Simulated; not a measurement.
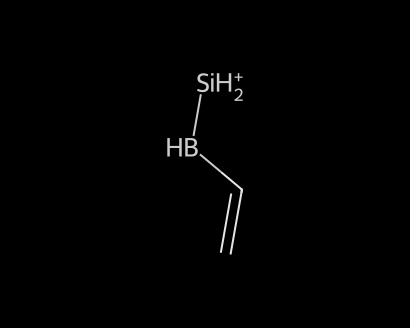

Simulated data, not a measurement (program: the program).

2D structure. State: charge +1, singlet.

Give its SMILES.

Answer. C=CB[SiH2+]

Give the formula, hydrogens included.

Answer. C2H6BSi, charge +1.

An optimisation with PBE0-D4/def2-TZVP gave a structure of which point group?

Answer. Cs. Other conformers may differ.

The PBE0-D4/def2-TZVP relaxation behind this (10 atoms in its input) took 89 s on 2 threads of Arm Neoverse V1. The host was shared, and the program was a development build.
